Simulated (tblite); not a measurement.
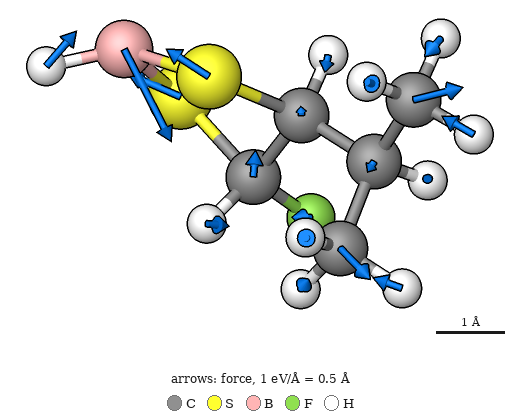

Starting geometry of C5H10BFS2 with the computed forces as blue arrows. Style: ball-and-stick. Shown at a tilt.

These are results of GFN2-xTB geometry optimisation, gas phase (tblite), not measurements. 

Q: Is this structure relaxed? If not, where do the atoms go?

A: It isn't relaxed: the largest force vector, on the B atom, is 3.15 eV/Å. The final displacements follow the starting forces only in part (cosine between the two patterns 0.30). Over 106 geometry steps the energy falls by 1.315 eV. The F atom moves most after the best rigid fit: 0.95 Å. By element the largest moves are F 0.95 Å, H 0.92 Å, S 0.66 Å, B 0.46 Å, C 0.27 Å. Some distances before and after: B–S 1.911 → 1.772 Å, B–S 1.886 → 1.766 Å, B–H 1.205 → 1.161 Å, C–H 1.126 → 1.087 Å. Bond angles that change, for instance: S–B–S 101.4° → 116.5°, C–C–S 100.7° → 112.3°, S–C–C 101.7° → 110.4°. Among other motions, torsion angles change about C–S by about 35°, C–C by about 35°, C–S by about 20°. The run took 0.9 s on 1 thread of Arm Neoverse V1, with other jobs on the host.
